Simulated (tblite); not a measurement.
Run report: C₄H₁₁PSSi, saddle-point search

System: C₄H₁₁PSSi.
Method: GFN2-xTB saddle search (eigenvector following) and harmonic vibrations, gas phase (tblite 0.8.0).

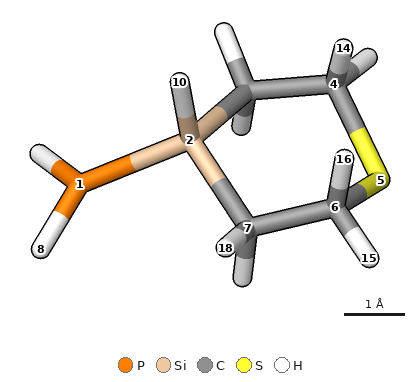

Fig. 1: The input geometry (stick view, seen at a tilt; atoms are numbered from 1 in the order of the input). Bond lengths as drawn: C–C 1.52 Å, C–H 1.09 Å, C–S 1.82 Å, C–Si 1.90 Å, H–P 1.35 Å, H–Si 1.48 Å and P–Si 2.18 Å.

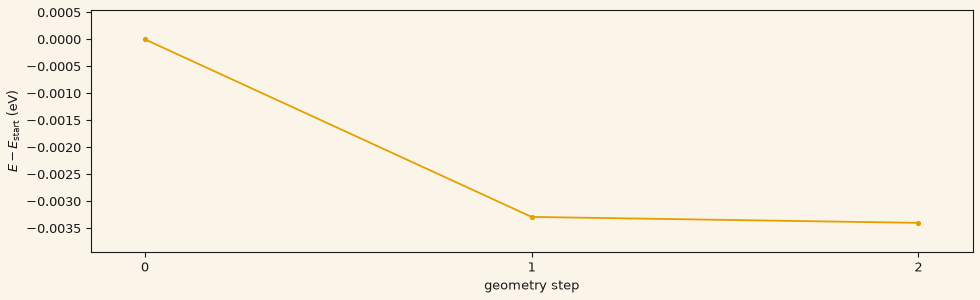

Fig. 2: Progress of the saddle-point search, step by step (steps are counted from 0).

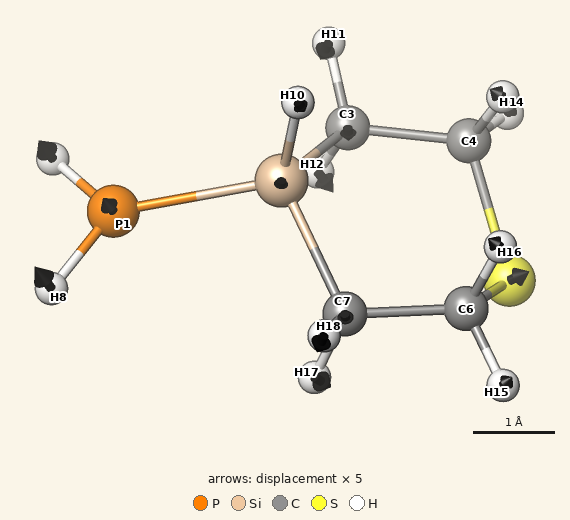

Fig. 3: The starting structure with the displacements as black arrows, magnified 5 times (ball-and-stick view, seen at a tilt). The two geometries are laid on each other by the best rigid fit. After 2 geometry steps the energy has fallen by 0.003 eV. The largest force component goes from 0.043 to 0.003 eV/Å. The largest move after the best rigid fit is that of H8, 0.085 Å. By element the largest moves are H 0.085 Å, S 0.061 Å, P 0.055 Å, C 0.041 Å, Si 0.031 Å. (Atoms are counted from 1 in the order of the input.)

The input and output of the run follow.

**Input**
```
{"job": {"xc": "GFN2-xTB", "basis": "xTB", "kind": "saddle"}, "charge": 0, "multiplicity": 1}
P      2.194640    -1.803054    -0.599201
Si     0.828868    -0.448132     0.424642
C     -0.910144    -1.216694     0.347233
C     -1.972888    -0.161642     0.591432
S     -1.937202     1.165817    -0.654715
C     -0.394591     2.017482    -0.194972
C      0.840577     1.200581    -0.525381
H      3.290073    -1.452540    -1.297600
H      2.079289    -3.140524    -0.689985
H      1.184099    -0.196030     1.836432
H     -1.020702    -2.012425     1.085679
H     -1.069607    -1.663889    -0.634718
H     -2.974769    -0.584971     0.515125
H     -1.863453     0.304336     1.571726
H     -0.414750     2.949524    -0.760596
H     -0.452646     2.252130     0.868661
H      0.863057     1.004779    -1.598129
H      1.730150     1.785253    -0.285631
```

The first line tells a small driver script what to run in tblite; the rest is the geometry in Å.

Command:
```bash
OMP_NUM_THREADS=1 python <driver script> task.json out
```

**Log**
```
step      E/eV     max force
  0    -588.15321   0.0449
  1    -588.15650   0.0250
  2    -588.15661   0.0032
lowest wavenumbers (cm-1): -759.0 26.6 60.4 145.2 186.4 196.4
```

**Trajectory as extended XYZ (Å, eV, eV/Å), 3 frames, from step=0 to step=2**
```
18
Properties=species:S:1:pos:R:3:forces:R:3 step=0 energy=-588.15321
P     2.1946   -1.8031   -0.5992   -0.0120  -0.0050  -0.0430
Si    0.8289   -0.4481    0.4246    0.0160   0.0030   0.0400
C    -0.9101   -1.2167    0.3472    0.0170   0.0000  -0.0100
C    -1.9729   -0.1616    0.5914    0.0030  -0.0060   0.0050
S    -1.9372    1.1658   -0.6547   -0.0320   0.0150  -0.0230
C    -0.3946    2.0175   -0.1950    0.0090   0.0030  -0.0050
C     0.8406    1.2006   -0.5254    0.0020  -0.0200  -0.0020
H     3.2901   -1.4525   -1.2976    0.0070  -0.0340   0.0260
H     2.0793   -3.1405   -0.6900    0.0400   0.0120   0.0100
H     1.1841   -0.1960    1.8364    0.0100  -0.0020   0.0150
H    -1.0207   -2.0124    1.0857    0.0040   0.0050  -0.0040
H    -1.0696   -1.6639   -0.6347   -0.0410  -0.0130  -0.0040
H    -2.9748   -0.5850    0.5151   -0.0190   0.0050   0.0000
H    -1.8635    0.3043    1.5717    0.0120   0.0010   0.0050
H    -0.4147    2.9495   -0.7606   -0.0110   0.0130  -0.0020
H    -0.4526    2.2521    0.8687    0.0050  -0.0080   0.0130
H     0.8631    1.0048   -1.5981   -0.0050   0.0370  -0.0220
H     1.7301    1.7853   -0.2856   -0.0040  -0.0050   0.0000
18
Properties=species:S:1:pos:R:3:forces:R:3 step=1 energy=-588.15650
P     2.2295   -1.8157   -0.5626   -0.0070   0.0120   0.0070
Si    0.8218   -0.4513    0.3964    0.0110  -0.0110  -0.0090
C    -0.9208   -1.2132    0.3103   -0.0180   0.0020  -0.0050
C    -1.9717   -0.1564    0.6042    0.0060  -0.0050   0.0040
S    -1.9627    1.1976   -0.6158    0.0170  -0.0070   0.0170
C    -0.3964    2.0218   -0.1813    0.0080  -0.0020   0.0040
C     0.8215    1.1958   -0.5585   -0.0100   0.0130  -0.0090
H     3.3418   -1.4799   -1.2400   -0.0050  -0.0020   0.0040
H     2.1281   -3.1547   -0.6371    0.0010   0.0020   0.0000
H     1.1623   -0.1874    1.8110    0.0000  -0.0010  -0.0030
H    -1.0246   -2.0282    1.0290   -0.0020   0.0100  -0.0100
H    -1.1058   -1.6330   -0.6801    0.0010   0.0090   0.0190
H    -2.9795   -0.5703    0.5479    0.0090   0.0000   0.0020
H    -1.8302    0.2893    1.5907   -0.0020  -0.0090  -0.0210
H    -0.4219    2.9659   -0.7274    0.0040  -0.0080   0.0050
H    -0.4231    2.2348    0.8891    0.0000  -0.0060  -0.0220
H     0.8083    1.0136   -1.6346   -0.0010   0.0050   0.0200
H     1.7232    1.7712   -0.3413   -0.0120  -0.0040  -0.0040
18
Properties=species:S:1:pos:R:3:forces:R:3 step=2 energy=-588.15661
P     2.2308   -1.8154   -0.5597   -0.0010   0.0000   0.0010
Si    0.8211   -0.4517    0.3947    0.0000  -0.0010  -0.0010
C    -0.9219   -1.2128    0.3076   -0.0020  -0.0010  -0.0010
C    -1.9713   -0.1566    0.6054    0.0010  -0.0010   0.0000
S    -1.9631    1.1997   -0.6113    0.0020   0.0000   0.0020
C    -0.3953    2.0219   -0.1803    0.0010  -0.0010   0.0000
C     0.8200    1.1950   -0.5607    0.0000   0.0010  -0.0010
H     3.3431   -1.4789   -1.2362    0.0000   0.0000   0.0000
H     2.1321   -3.1546   -0.6315    0.0000   0.0010   0.0000
H     1.1602   -0.1869    1.8094    0.0000   0.0000   0.0000
H    -1.0261   -2.0299    1.0233    0.0000   0.0020  -0.0020
H    -1.1079   -1.6290   -0.6836    0.0000   0.0010   0.0030
H    -2.9790   -0.5701    0.5498    0.0000   0.0000   0.0000
H    -1.8282    0.2868    1.5921    0.0000  -0.0010  -0.0020
H    -0.4208    2.9661   -0.7256    0.0000   0.0000   0.0000
H    -0.4194    2.2342    0.8897    0.0000  -0.0010  -0.0020
H     0.8031    1.0126   -1.6362    0.0000   0.0010   0.0030
H     1.7227    1.7697   -0.3470   -0.0020  -0.0010  -0.0010
```

**Summary**

```tsv
quantity	value
outcome	converged
total energy	−588.1566 eV
point group	Cs
hardware	1 CPU thread, shared host
wall time	2.5 s
peak memory	0.19 GiB
```

Hardware: one thread of Arm Neoverse V2. The machine was shared with other jobs.
